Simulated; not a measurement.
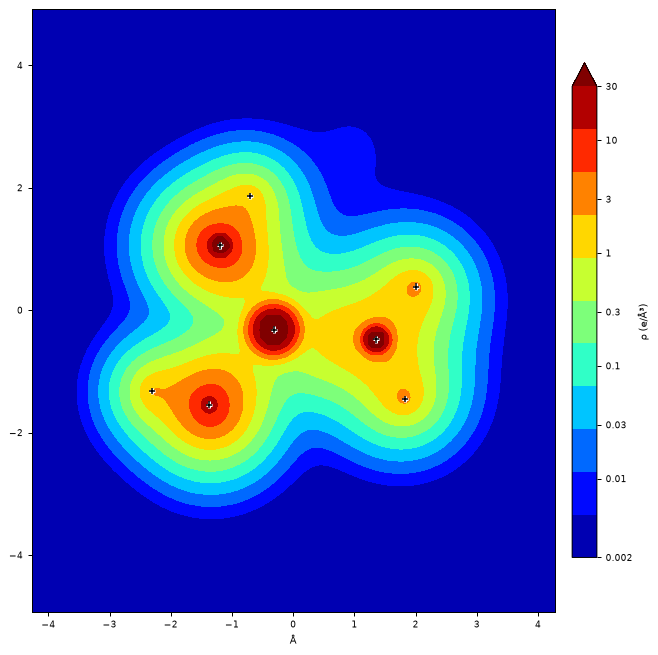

The total electron density on a plane through atoms (crosses mark nuclei in the plane).

All numbers below come from RKS PBE0-D4/def2-TZVPP.

Candidates:
A. CH4O2Si···H2
B. AlCl2HO2···H2
C. BH3O3···H2S

Question: Which system is this?

Answer: Candidate A: CH4O2Si···H2 on the plane of atoms H7, C3 and H8, which holds Si, C, O and H. Si–O (1.62 Å): ρ is about 1.3 e/Å³ halfway. C–Si (1.68 Å): the density is about 1.2 e/Å³ at the midpoint.

Run times: 3 timed runs behind this (PBE0-D4/def2-TZVPP; inputs of 8 to 10 atoms) needed 1.4 to 2.9 s of wall time each, on 4 threads of Arm Neoverse V2. The hosts were shared, so the times are rough. The program was a development build.
